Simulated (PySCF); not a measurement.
# Ge$_{3}$H$_{8}$O$_{2}$: geometry relaxation (part 1 of 2)

System: Ge$_{3}$H$_{8}$O$_{2}$.
Method: PBE0-D3(BJ)/def2-SVP geometry optimisation, gas phase (PySCF 2.14.0).

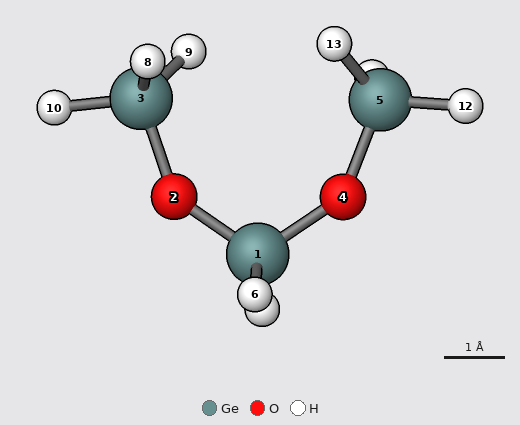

**Figure 1.** The input geometry (ball-and-stick view, seen on its broad side; atoms are numbered from 1 in the order of the input). Sticks mark near contacts.

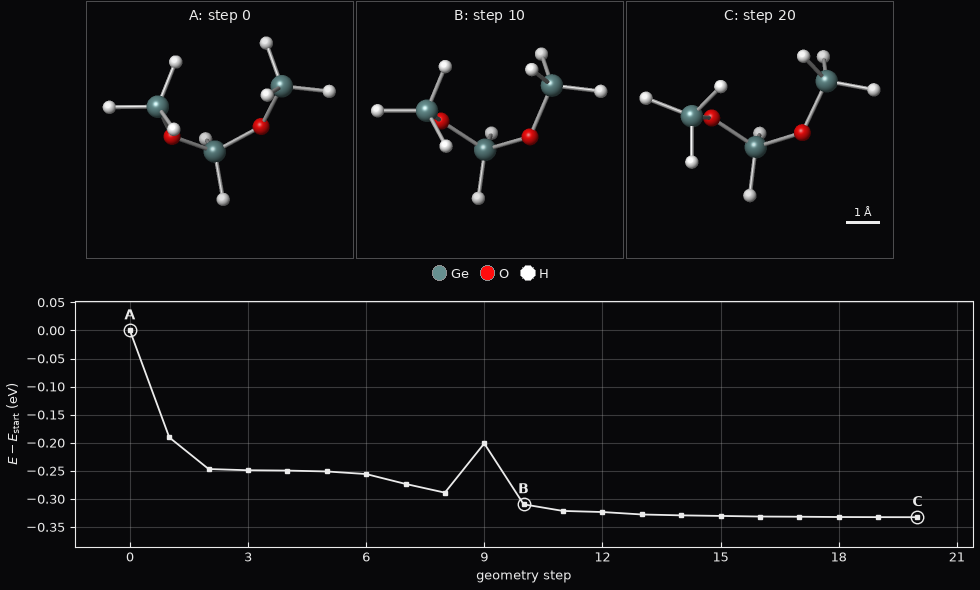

**Figure 2.** Frames of the relaxation (ball-and-stick view, seen at a tilt) above the curves, on which the letters mark them (steps are counted from 0).

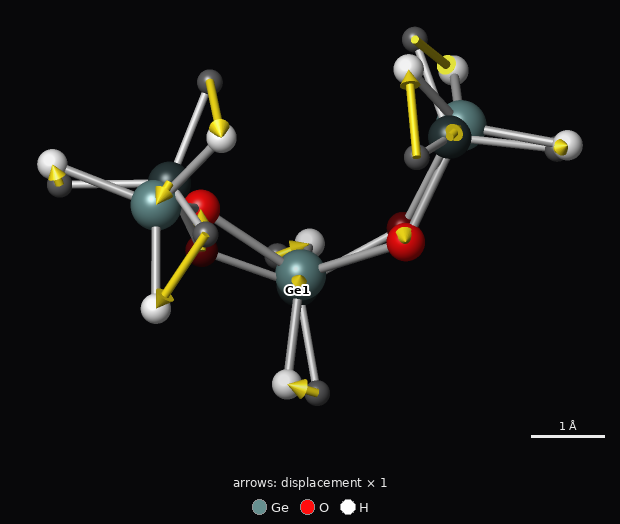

**Figure 3.** Start (faint) and end (solid) with the displacements as yellow arrows, at true length (ball-and-stick view, seen at a tilt). The two geometries are laid on each other by the best rigid fit. The energy falls by 0.332 eV in 20 geometry steps. Largest force component: 1.1 eV/Å at the start, 0.014 eV/Å at the end. The largest moves after the best rigid fit, 1.34 Å, are those of H9 and H13. Largest moves by element: H 1.34 Å, O 0.62 Å, Ge 0.38 Å. Distances before and after: Ge1–O2 1.703 → 1.768 Å, Ge1–O4 1.717 → 1.769 Å, O2–Ge3 1.732 → 1.782 Å, Ge1–H7 1.490 → 1.537 Å. Among the angles that change: Ge1–O4–Ge5 143.9° → 129.0°, Ge1–O2–Ge3 143.1° → 128.9°, O2–Ge3–H10 102.5° → 105.8°. (Atoms are counted from 1 in the order of the input.)

The input and output of the run follow.

**Input**
```
{"job": {"xc": "PBE0", "basis": "def2-SVP", "d3": "d3bj", "grid": 2, "kind": "geom", "shake": 0.01}, "charge": 0, "multiplicity": 1}
Ge     0.096659     0.382787    -1.769654
O      1.451358     0.011156    -0.806418
Ge     1.947568    -0.299161     0.823658
O     -1.353815     0.358220    -0.851836
Ge    -2.037182    -0.066680     0.704805
H      0.227830     1.831048    -2.248794
H     -0.003028    -0.652197    -2.836194
H      1.881655     0.986849     1.613624
H      1.086131    -1.361608     1.442100
H      3.380252    -0.749370     0.650537
H     -1.974366    -1.556162     0.889323
H     -3.433888     0.447753     0.626661
H     -1.258963     0.649992     1.769593
```

The first line tells a small driver script what to run in PySCF; the rest is the geometry in Å.

Launched with:
```bash
OMP_NUM_THREADS=1 python <driver script> task.json out
```

**The program's output**
```
step   0  E = -6384.46765314  max force = 0.021573
step   1  E = -6384.47464920  max force = 0.016452
step   2  E = -6384.47671869  max force = 0.005317
step   3  E = -6384.47679831  max force = 0.001001
step   4  E = -6384.47681972  max force = 0.000919
step   5  E = -6384.47687773  max force = 0.002865
step   6  E = -6384.47704714  max force = 0.007071
step   7  E = -6384.47769261  max force = 0.017030
step   8  E = -6384.47826289  max force = 0.015227
step   9  E = -6384.47504374  max force = 0.018131
step  10  E = -6384.47902760  max force = 0.003720
step  11  E = -6384.47945982  max force = 0.001099
step  12  E = -6384.47953124  max force = 0.001509
step  13  E = -6384.47969114  max force = 0.001705
step  14  E = -6384.47974898  max force = 0.003155
step  15  E = -6384.47978575  max force = 0.002173
step  16  E = -6384.47982646  max force = 0.000923
step  17  E = -6384.47983886  max force = 0.000765
step  18  E = -6384.47985777  max force = 0.000642
step  19  E = -6384.47986558  max force = 0.000552
step  20  E = -6384.47986964  max force = 0.000280
optimisation converged
```

**Trajectory as extended XYZ (Å, eV, eV/Å), 21 frames, from step=0 to step=20**
```
13
Properties=species:S:1:pos:R:3:forces:R:3 step=0 energy=-173730.21384
Ge    0.0967    0.3828   -1.7696   -0.3523   1.1047  -1.1093
O     1.4514    0.0112   -0.8064    1.0129  -0.2682  -0.0290
Ge    1.9476   -0.2992    0.8237    0.6340   0.0883   0.3579
O    -1.3538    0.3582   -0.8518   -0.9718  -0.0050   0.3132
Ge   -2.0372   -0.0667    0.7048    0.1424   0.0834  -0.2702
H     0.2278    1.8311   -2.2488    0.0997   0.0962  -0.1774
H    -0.0030   -0.6522   -2.8362   -0.0352  -0.6122  -0.7134
H     1.8817    0.9869    1.6136   -0.0747   0.4531   0.3516
H     1.0861   -1.3616    1.4421   -0.4515  -0.5302   0.3134
H     3.3803   -0.7494    0.6505    0.4577  -0.2186   0.1434
H    -1.9744   -1.5562    0.8893    0.0124  -0.7088   0.1301
H    -3.4339    0.4477    0.6267   -0.8759   0.2148   0.0771
H    -1.2590    0.6500    1.7696    0.4025   0.3025   0.6127
13
Properties=species:S:1:pos:R:3:forces:R:3 step=1 energy=-173730.40421
Ge    0.0951    0.3777   -1.7412    0.0456  -0.2948   0.8460
O     1.5272   -0.0382   -0.7391   -0.4493   0.0885  -0.0067
Ge    2.0243   -0.3252    0.9601   -0.1724   0.0632  -0.3569
O    -1.4115    0.3420   -0.7684    0.5229   0.0118  -0.2815
Ge   -2.0642   -0.1052    0.8242    0.0340  -0.0049  -0.0038
H     0.2723    1.8227   -2.2588   -0.0352  -0.1611   0.0702
H    -0.0084   -0.7046   -2.8479    0.0022   0.1900   0.2079
H     1.9209    0.9978    1.7710    0.0097  -0.1911  -0.1379
H     1.1026   -1.4096    1.5911    0.1302   0.1659  -0.0991
H     3.4907   -0.8227    0.8831   -0.2329   0.0824   0.0111
H    -1.9973   -1.6486    1.0158    0.0079   0.2450  -0.0532
H    -3.5364    0.3870    0.8261    0.2529  -0.0809  -0.0026
H    -1.2450    0.6034    1.9447   -0.1155  -0.1141  -0.1936
13
Properties=species:S:1:pos:R:3:forces:R:3 step=2 energy=-173730.46053
Ge    0.0990    0.3748   -1.7323    0.0274  -0.0947   0.2734
O     1.5040   -0.0459   -0.7428   -0.0714   0.0031  -0.0940
Ge    1.9469   -0.3120    0.9532   -0.0348   0.0236  -0.0630
O    -1.3817    0.3498   -0.7683    0.0739   0.0749  -0.1399
Ge   -1.9898   -0.1177    0.8246   -0.0229  -0.0371   0.0579
H     0.2819    1.8088   -2.2435    0.0000   0.0372  -0.0279
H    -0.0200   -0.6963   -2.8252    0.0020  -0.0037  -0.0248
H     1.8454    1.0168    1.7260   -0.0013   0.0116   0.0104
H     0.9948   -1.3568    1.5708    0.0120  -0.0083   0.0028
H     3.3910   -0.8309    0.9246    0.0219  -0.0101   0.0125
H    -1.9227   -1.6502    0.9764    0.0042  -0.0044  -0.0056
H    -3.4428    0.3788    0.8793   -0.0009   0.0018   0.0031
H    -1.1356    0.5571    1.9181   -0.0099   0.0062  -0.0049
13
Properties=species:S:1:pos:R:3:forces:R:3 step=3 energy=-173730.46269
Ge    0.0990    0.3710   -1.7182    0.0029  -0.0026   0.0325
O     1.5080   -0.0506   -0.7439   -0.0089  -0.0295  -0.0313
Ge    1.9637   -0.3140    0.9470    0.0066   0.0202   0.0079
O    -1.3850    0.3554   -0.7658    0.0069   0.0515  -0.0141
Ge   -2.0075   -0.1143    0.8230   -0.0097  -0.0328   0.0158
H     0.2852    1.8055   -2.2345   -0.0026   0.0049  -0.0086
H    -0.0240   -0.6966   -2.8148    0.0019  -0.0077  -0.0152
H     1.8588    1.0142    1.7214   -0.0032   0.0058   0.0046
H     1.0252   -1.3657    1.5722   -0.0063  -0.0114   0.0027
H     3.4118   -0.8244    0.9127    0.0060  -0.0012   0.0046
H    -1.9424   -1.6470    0.9708    0.0051  -0.0072  -0.0026
H    -3.4598    0.3840    0.8674   -0.0058   0.0017  -0.0006
H    -1.1628    0.5587    1.9236    0.0069   0.0083   0.0043
13
Properties=species:S:1:pos:R:3:forces:R:3 step=4 energy=-173730.46328
Ge    0.0982    0.3714   -1.7171   -0.0066   0.0116  -0.0376
O     1.5065   -0.0563   -0.7469    0.0202  -0.0426  -0.0025
Ge    1.9607   -0.3126    0.9458    0.0068   0.0178   0.0233
O    -1.3842    0.3635   -0.7637   -0.0190   0.0473   0.0269
Ge   -2.0042   -0.1161    0.8245    0.0016  -0.0275  -0.0024
H     0.2903    1.8050   -2.2363   -0.0054  -0.0068  -0.0001
H    -0.0317   -0.6953   -2.8155    0.0045   0.0011   0.0000
H     1.8551    1.0196    1.7144   -0.0022  -0.0030  -0.0007
H     1.0202   -1.3614    1.5744    0.0020  -0.0037  -0.0031
H     3.4090   -0.8247    0.9185   -0.0027   0.0033  -0.0024
H    -1.9413   -1.6504    0.9594    0.0027   0.0005   0.0007
H    -3.4551    0.3860    0.8769   -0.0005  -0.0012  -0.0021
H    -1.1532    0.5478    1.9264   -0.0014   0.0031  -0.0002
13
Properties=species:S:1:pos:R:3:forces:R:3 step=5 energy=-173730.46486
Ge    0.0941    0.3730   -1.7129   -0.0221   0.0241  -0.1473
O     1.5024   -0.0785   -0.7555    0.0462  -0.0620   0.0514
Ge    1.9581   -0.3108    0.9415    0.0028   0.0144   0.0317
O    -1.3832    0.3943   -0.7528   -0.0380   0.0370   0.0997
Ge   -1.9988   -0.1196    0.8293    0.0199  -0.0108  -0.0506
H     0.3067    1.8019   -2.2405   -0.0096  -0.0151   0.0178
H    -0.0598   -0.6901   -2.8145    0.0088   0.0110   0.0297
H     1.8473    1.0318    1.6928   -0.0019  -0.0153  -0.0075
H     1.0201   -1.3556    1.5829    0.0126   0.0100  -0.0119
H     3.4080   -0.8202    0.9263   -0.0111   0.0102  -0.0151
H    -1.9425   -1.6577    0.9244   -0.0005   0.0110   0.0098
H    -3.4460    0.3916    0.9006    0.0060  -0.0080  -0.0028
H    -1.1361    0.5161    1.9393   -0.0132  -0.0065  -0.0048
13
Properties=species:S:1:pos:R:3:forces:R:3 step=6 energy=-173730.46947
Ge    0.0798    0.3779   -1.6944   -0.0461   0.0548  -0.3636
O     1.4850   -0.1558   -0.7776    0.0781  -0.0994   0.1614
Ge    1.9651   -0.3071    0.9247    0.0032   0.0058   0.0352
O    -1.3729    0.4966   -0.7049   -0.0595  -0.0018   0.2384
Ge   -1.9948   -0.1279    0.8409    0.0453   0.0383  -0.1441
H     0.3583    1.7891   -2.2445   -0.0187  -0.0281   0.0573
H    -0.1561   -0.6732   -2.7981    0.0183   0.0236   0.0854
H     1.8395    1.0649    1.6213   -0.0027  -0.0351  -0.0170
H     1.0510   -1.3427    1.6173    0.0267   0.0372  -0.0281
H     3.4229   -0.7968    0.9217   -0.0260   0.0243  -0.0366
H    -1.9619   -1.6701    0.8130   -0.0036   0.0256   0.0289
H    -3.4311    0.4070    0.9544    0.0146  -0.0229  -0.0035
H    -1.1147    0.4144    1.9870   -0.0298  -0.0225  -0.0139
13
Properties=species:S:1:pos:R:3:forces:R:3 step=7 energy=-173730.48703
Ge    0.0332    0.3688   -1.5504   -0.1349   0.1665  -0.8757
O     1.3976   -0.4386   -0.7864    0.0887  -0.1048   0.3827
Ge    2.1273   -0.3053    0.8352   -0.0156  -0.0361   0.0640
O    -1.2653    0.7923   -0.4367   -0.0637  -0.2070   0.4380
Ge   -2.1164   -0.1305    0.8460    0.1887   0.2467  -0.2738
H     0.4998    1.7009   -2.1794   -0.0185  -0.0550   0.1699
H    -0.4873   -0.6121   -2.6339    0.0482   0.0343   0.2336
H     1.9601    1.1378    1.3682    0.0022  -0.0904  -0.0409
H     1.4235   -1.3176    1.7719    0.0121   0.1072  -0.0726
H     3.6150   -0.6774    0.6926   -0.0652   0.0402  -0.0542
H    -2.1739   -1.6166    0.4293   -0.0264   0.0472   0.0682
H    -3.5100    0.5122    0.9419    0.0139  -0.0772   0.0078
H    -1.3333    0.0623    2.1625   -0.0294  -0.0715  -0.0469
13
Properties=species:S:1:pos:R:3:forces:R:3 step=8 energy=-173730.50255
Ge    0.0227    0.3615   -1.5020   -0.1106   0.1463  -0.7830
O     1.3563   -0.5215   -0.7637    0.0939  -0.0533   0.3334
Ge    2.1764   -0.3010    0.8062   -0.0144  -0.0423   0.0471
O    -1.2043    0.8490   -0.3334   -0.0949  -0.2179   0.3822
Ge   -2.1535   -0.1287    0.8361    0.2041   0.2549  -0.2134
H     0.5350    1.6701   -2.1423   -0.0087  -0.0524   0.1585
H    -0.5796   -0.5956   -2.5620    0.0437   0.0261   0.2106
H     2.0087    1.1608    1.2823    0.0046  -0.0799  -0.0337
H     1.5455   -1.2819    1.8222    0.0017   0.0893  -0.0676
H     3.6612   -0.6510    0.5944   -0.0632   0.0302  -0.0439
H    -2.2522   -1.5748    0.3039   -0.0315   0.0343   0.0562
H    -3.5243    0.5620    0.9255    0.0050  -0.0731   0.0024
H    -1.4219   -0.0727    2.1936   -0.0297  -0.0623  -0.0488
```

Timing: the PBE0-D3(BJ)/def2-SVP geometry optimisation behind this (13 atoms in its input) took 7.2 min of wall time on one thread of Arm Neoverse V1, with a peak memory of 0.9 GiB. The host was shared, so the time is rough.
